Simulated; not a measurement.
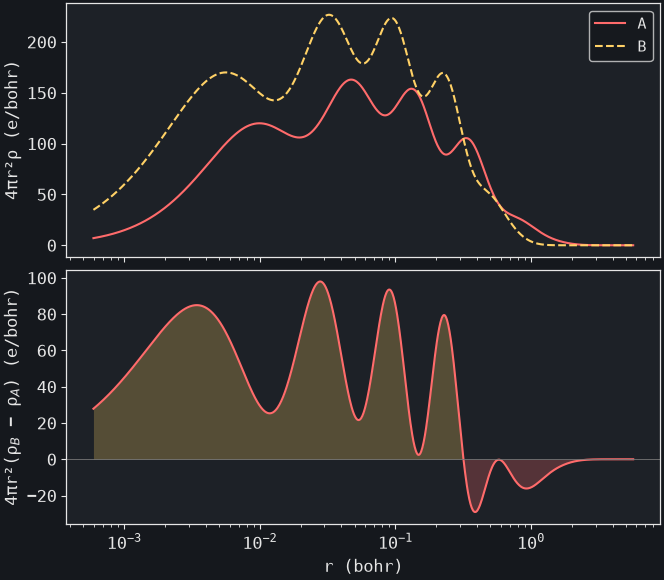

Two nuclei with the same 77 electrons, [Xe] 4f14 5d7 6s2 (high spin), were computed: At⁸⁺; Mt³²⁺. Level of theory: scalar-relativistic Kohn-Sham, LDA (Slater exchange, Perdew-Wang correlation), spin-polarised, spherical densities, point nucleus. Computed with the in-house radial solver.

The plot shows both radial densities and the radial density of run B less that of run A; on the logarithmic r axis, areas aren't charges.

Assign A and B and describe the change of the density.

Answer. A is At⁸⁺; B is Mt³²⁺. B holds 16 electrons more than A where the difference is positive (most at r = 0.028 bohr) and 16 electrons fewer where it is negative (most at r = 0.39 bohr), with no net change. The larger nuclear charge draws every shell in.

Timing: two timed runs behind this took 0.42 s of wall time each, on one thread (processor not recorded).
